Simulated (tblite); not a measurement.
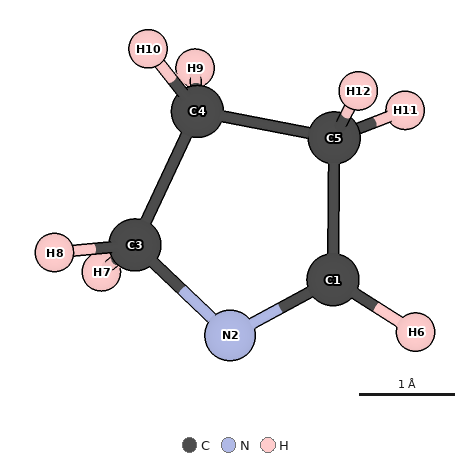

The structure as given in the input (ball-and-stick view, seen at a tilt; atoms are numbered from 1 in the order of the input). Bond lengths as drawn: C–C 1.50 to 1.55 Å, C–H 1.08 to 1.09 Å and C–N 1.26 to 1.44 Å.

Run report: C₄H₇N, molecular dynamics

- system: C₄H₇N (1-pyrroline)
- method: GFN1-xTB Langevin dynamics, gas phase (tblite 0.8.0)

### Input
```
{"job": {"dt": 0.5, "steps": 8000, "equilibration": 400, "friction": 0.005, "h_mass": 1.008, "method": "GFN1-xTB", "temperature": 600, "xc": "GFN1-xTB", "basis": "xTB", "kind": "md"}, "charge": 0, "multiplicity": 1}
C      1.360801    -0.123067    -0.302928
N      0.813748    -1.250537    -0.390992
C     -0.592689    -1.148070    -0.090934
C     -0.892302     0.339939     0.230163
C      0.472148     1.028655     0.076902
H      2.415570    -0.001111    -0.492653
H     -1.153564    -1.513422    -0.954447
H     -0.811562    -1.812292     0.748516
H     -1.625646     0.746509    -0.463770
H     -1.283889     0.447109     1.240046
H      0.479891     1.790616    -0.704254
H      0.822286     1.492929     1.000243
```

The first line tells a small driver script what to run in tblite; the rest is the geometry in Å.

Hardware: 1 CPU thread, shared host.

Launch command:
```bash
OMP_NUM_THREADS=1 python <driver script> task.json out
```

### Output
```
t/fs     T/K   E - E0/eV
     0.0    378.6     0.0100
   175.0    322.1     0.5929
   350.0    359.3     0.6719
   525.0    551.2     0.4889
   700.0    576.2     0.6197
   875.0    414.1     0.8832
  1050.0    442.3     0.4875
  1225.0    504.9     0.7845
  1400.0    500.5     0.6848
  1575.0    591.7     0.5855
  1750.0    584.9     0.7157
  1925.0    560.2     0.8470
  2100.0    605.4     0.8581
  2275.0    566.3     0.5212
  2450.0    503.3     1.0117
  2625.0    631.6     0.8333
  2800.0    716.3     0.8396
  2975.0    616.0     0.5420
  3150.0    919.5     0.9693
  3325.0    850.4     0.7707
  3500.0    467.3     0.6804
  3675.0    423.1     0.7610
  3850.0    723.7     0.6509
  4025.0    428.2     0.7742
  4200.0    545.7     0.7200
```

### Trajectory as extended XYZ (Å, eV, eV/Å), 8 of the 25 frames kept, from step=0 to step=8400
```
12
Properties=species:S:1:pos:R:3:forces:R:3 step=0 time_fs=0.0 energy=-419.24452 temperature=378.6
C     1.3608   -0.1231   -0.3029    0.3520   0.2380  -0.0280
N     0.8137   -1.2505   -0.3910   -0.0410  -0.2070  -0.0280
C    -0.5927   -1.1481   -0.0909   -0.4560  -0.0350   0.0850
C    -0.8923    0.3399    0.2302    0.2080  -0.2010  -0.0760
C     0.4721    1.0287    0.0769   -0.0320  -0.0940  -0.0110
H     2.4156   -0.0011   -0.4927    0.1960   0.1110  -0.0200
H    -1.1536   -1.5134   -0.9544   -0.0490   0.0300  -0.0520
H    -0.8116   -1.8123    0.7485   -0.0250   0.0100   0.0730
H    -1.6256    0.7465   -0.4638   -0.0620   0.0410  -0.0780
H    -1.2839    0.4471    1.2400   -0.0230   0.0120   0.1040
H     0.4799    1.7906   -0.7043   -0.0450   0.0580  -0.0410
H     0.8223    1.4929    1.0002   -0.0240   0.0380   0.0730
12
Properties=species:S:1:pos:R:3:forces:R:3 step=1050 time_fs=525.0 energy=-418.76568 temperature=551.2
C    -0.2660    0.1577   -0.4137   -0.2290  -1.4640  -1.2080
N    -0.8365   -0.5022   -1.3815    2.3800   4.1660   0.6750
C    -1.4598   -1.6454   -0.9625   -0.9750  -2.1840  -0.1000
C    -1.1468   -1.8603    0.5275    1.0080   0.4720  -0.0550
C    -0.4070   -0.5186    0.9246   -3.9740   0.2370  -0.6810
H     0.2661    1.1046   -0.5293   -0.2480  -0.3740  -0.1620
H    -2.5313   -1.5099   -1.1807    0.0160  -0.1940   0.2870
H    -1.1141   -2.4485   -1.6361   -0.1090  -0.1660   0.3670
H    -2.0827   -2.0834    1.0256    0.0520   0.1740   0.5510
H    -0.4316   -2.6831    0.6863   -0.3410   0.0510  -0.1210
H    -1.1297    0.1294    1.4947    0.2150  -0.3630  -0.3270
H     0.3446   -0.6478    1.6191    2.2060  -0.3570   0.7730
12
Properties=species:S:1:pos:R:3:forces:R:3 step=2450 time_fs=1225.0 energy=-418.47007 temperature=504.9
C    -0.6843   -0.7478    0.5922    0.7390   0.0440   0.9530
N    -0.7415   -1.7493   -0.1688    0.8440  -1.4350   1.4270
C     0.4360   -2.6732    0.1889   -0.0620   0.7100  -3.5310
C     1.3318   -1.9643    1.1630    1.7880   1.3840  -1.1620
C     0.5704   -0.5849    1.4671    0.2390  -2.2950  -1.4860
H    -1.4357    0.0155    0.7352   -0.1930   0.0500  -0.5900
H     0.2064   -3.6926    0.4707   -0.8680   0.0500   0.3220
H     0.9411   -2.8111   -0.8315   -0.3530   0.2190   1.1200
H     1.4958   -2.5949    2.0009   -0.3850  -0.2370   1.3560
H     2.4332   -1.9606    0.7386   -2.0250   0.8640   0.4400
H     0.3677   -0.6249    2.5126   -0.2870   0.6330   0.7780
H     1.0213    0.3308    1.1012    0.5630   0.0110   0.3730
12
Properties=species:S:1:pos:R:3:forces:R:3 step=3500 time_fs=1750.0 energy=-418.53882 temperature=584.9
C    -2.2477   -1.2839    0.1726   -0.4310  -2.9710  -0.8430
N    -1.3313   -0.5579    0.6318    0.4710  -0.9020   0.0460
C    -0.2152   -1.4560    1.0237    1.4670   0.1980   1.9610
C    -0.6781   -2.9209    1.1762   -2.0280   1.4580  -2.1490
C    -1.9217   -2.8464    0.2369   -0.4270   0.9070   1.2200
H    -3.1505   -1.1050   -0.4485    0.6680   0.7380   0.9130
H     0.5662   -1.3639    0.2633   -0.1150   0.0890  -0.0850
H     0.2686   -1.1858    2.0181   -0.6490   0.3530  -1.0950
H    -0.0281   -3.7116    0.8443    0.5290   0.0270   0.1170
H    -1.1296   -3.0898    2.1174    0.2280  -0.2970   1.4080
H    -1.6982   -3.2138   -0.7192    0.5360  -0.2070  -1.7360
H    -2.7088   -3.5327    0.5751   -0.2490   0.6050   0.2430
12
Properties=species:S:1:pos:R:3:forces:R:3 step=4900 time_fs=2450.0 energy=-418.24284 temperature=503.3
C    -1.6138   -0.9085    0.9476    5.3060   1.1330  -0.8200
N    -0.6493   -0.5424    1.7785   -2.1110  -0.4030  -1.5640
C     0.5390    0.0278    1.0972   -0.0100   0.7810   0.6920
C     0.1625    0.3439   -0.3642   -2.5410  -0.2380   1.2670
C    -1.0664   -0.6534   -0.5683    1.8640  -0.2200   2.4410
H    -2.4416   -1.5480    1.1868   -0.1590   0.2850   0.1340
H     1.0598    0.8851    1.7141   -1.2250  -1.5780  -1.1170
H     1.2315   -0.8077    0.9732    0.2700  -0.0540   0.6470
H    -0.2422    1.3450   -0.5339    0.4880   0.1860   0.1220
H     1.0174    0.1133   -0.9566    0.2970  -0.0160  -0.8100
H    -1.8453   -0.2505   -1.1331   -1.0280   0.4880  -1.2410
H    -0.5211   -1.4950   -1.0276   -1.1510  -0.3640   0.2500
12
Properties=species:S:1:pos:R:3:forces:R:3 step=5950 time_fs=2975.0 energy=-418.71254 temperature=616.0
C    -2.2039   -1.5949   -0.4687   -1.6210   0.7640  -1.0660
N    -1.1839   -1.6965    0.2151    1.2440  -2.1590   1.8010
C    -0.1827   -0.7491   -0.0860    1.0600  -1.2810  -2.3020
C    -0.6946    0.0648   -1.2979    1.1020   1.1130   1.6760
C    -2.1411   -0.3485   -1.3473   -0.5990  -0.9180  -1.8080
H    -3.0578   -2.2885   -0.3787    0.4420   0.6050  -0.1310
H    -0.0246   -0.1792    0.7645    0.5730   1.2250   1.6650
H     0.7509   -1.2575   -0.4224   -0.4150   0.0270   0.7160
H    -0.4948    1.0951   -0.8628   -0.5040  -0.5860  -1.6190
H    -0.0850   -0.2087   -2.1935   -0.6980   0.6110   0.5670
H    -2.8506    0.3801   -1.0127   -0.3480   0.6060   0.3370
H    -2.3918   -0.5887   -2.3928   -0.2370  -0.0080   0.1630
12
Properties=species:S:1:pos:R:3:forces:R:3 step=7350 time_fs=3675.0 energy=-418.49352 temperature=423.1
C    -1.5595   -2.9593    0.7054   -0.9900   3.0240  -1.5320
N    -1.2044   -3.8921    1.4037    2.4780  -3.1210   1.2170
C     0.0539   -4.5271    0.7579   -1.9260  -1.8750  -0.3580
C     0.0442   -4.0361   -0.7052   -0.4340   2.5390   1.4470
C    -0.7780   -2.6841   -0.5157   -0.2670  -2.8030  -1.5870
H    -2.4219   -2.3113    0.8406   -0.0840  -0.2220   0.5470
H     0.9371   -4.3028    1.3408    0.0700   0.1770   0.0830
H    -0.1371   -5.6650    0.7426    0.3890   1.5530   0.3690
H     0.9967   -3.7739   -1.1744   -0.0340  -0.5550   0.2080
H    -0.6248   -4.5881   -1.3344    0.2300  -0.9520  -0.3260
H    -0.2254   -1.8233   -0.6443    1.3990   1.9470   0.5180
H    -1.4367   -2.6845   -1.3632   -0.8310   0.2890  -0.5860
12
Properties=species:S:1:pos:R:3:forces:R:3 step=8400 time_fs=4200.0 energy=-418.53459 temperature=545.7
C    -1.0008   -3.1314    0.7215   -1.3110  -0.1380  -0.6200
N    -2.1108   -3.5889    1.0838   -1.6830  -0.2620   0.7900
C    -2.5306   -4.8135    0.3684    3.6630  -0.4250   0.3450
C    -1.1764   -5.1279   -0.4809   -0.3960  -1.3890   2.3110
C    -0.3953   -3.8075   -0.3945    1.0740  -2.1280  -2.8210
H    -0.5795   -2.2199    0.9865    0.4310   1.4620   1.1440
H    -2.6242   -5.6325    1.1139   -0.4870   0.5900  -0.4320
H    -3.3795   -4.6764   -0.2659   -0.5480   0.2190  -0.1010
H    -0.5402   -5.8928    0.1071   -1.1780   0.7370  -0.8330
H    -1.4278   -5.5705   -1.4422    0.2520   0.3880  -0.1740
H     0.6794   -4.0307   -0.1642   -0.6620   0.4430  -0.7530
H    -0.5981   -3.3829   -1.4218    0.8470   0.5020   1.1430
```

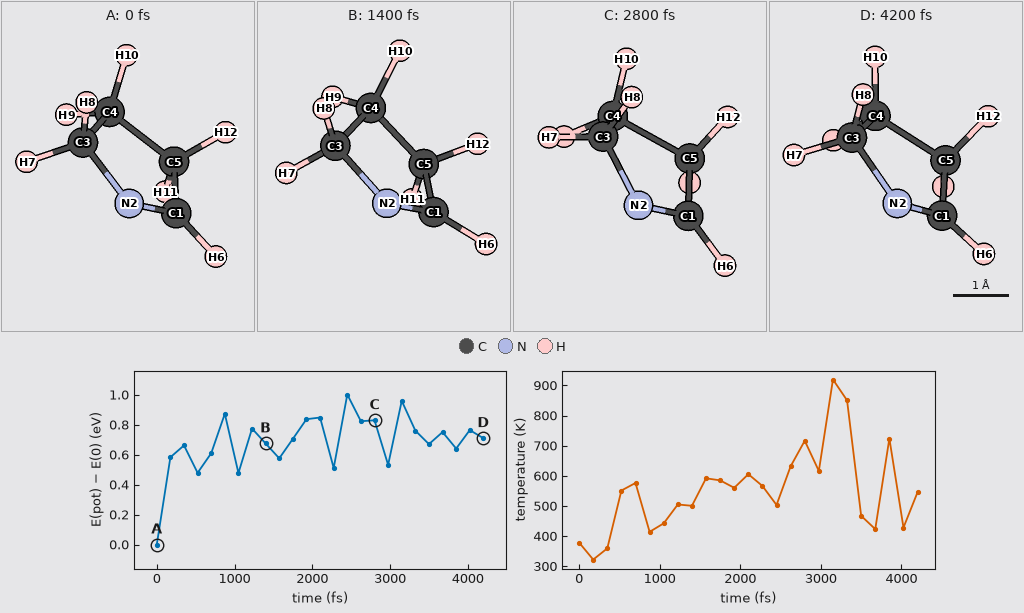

Frames of the molecular dynamics (ball-and-stick, seen at a tilt) above the curves, on which the letters mark them. The trajectory kept here has 25 frames over 4200 fs. The temperature starts at 379 K, ranges from 322 to 920 K and averages 615 K over the second half. The potential energy ends 0.710 eV above its first value. After an unweighted best fit of the last frame on the first, the root-mean-square displacement is 0.24 Å, and H12 has moved furthest (0.39 Å).

### Key numbers

- outcome: finished
- mean temperature over the second half: 615 K
- trajectory: 25 frames kept, 4200 fs
- wall time: 42 s
- peak memory: 0.36 GiB

Hardware: one thread of Arm Neoverse V1. The machine was shared with other jobs.
